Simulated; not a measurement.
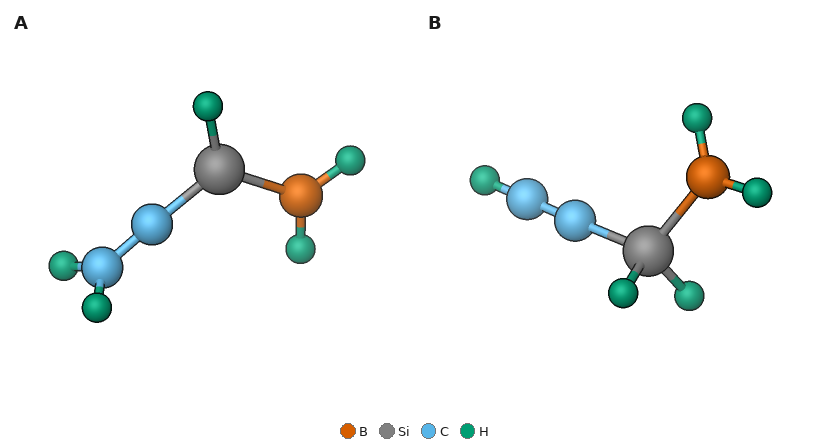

2 stationary structures of one formula. Geometries: PBE0-D4/def2-TZVP. Electronic energies: RHF-CCSD(T) (frozen core)/def2-TZVPP, without zero-point energy. No frequency run is at hand to confirm each as a minimum. Each is one conformer, not always the lowest.

**Rank them by energy, lowest first.**

B is lowest; A lies 0.505 eV above it.

Give E(B) − E(A) in eV at these levels too: ωB97M-V/def2-TZVPP; PBE0-D4/def2-TZVPP; RHF-CCSD(T) (frozen core)/def2-TZVPP; B3LYP-D4/def2-TZVPP; PBE-D4/def2-TZVPP; r2SCAN-D4/def2-TZVPP; PBE0-D4/def2-TZVP.

| level | E(B) − E(A) (eV) |
| --- | --- |
| ωB97M-V/def2-TZVPP | −0.533 |
| PBE0-D4/def2-TZVPP | −0.297 |
| RHF-CCSD(T) (frozen core)/def2-TZVPP | −0.505 |
| B3LYP-D4/def2-TZVPP | −0.348 |
| PBE-D4/def2-TZVPP | −0.091 |
| r2SCAN-D4/def2-TZVPP | −0.235 |
| PBE0-D4/def2-TZVP | −0.302 |

Timing: 14 timed runs behind this (inputs of 9 atoms) needed 1.9 to 54 s of wall time each (median 4.2 s), on 2 threads of Arm Neoverse V1. The hosts were shared with other jobs. The program was a development build.
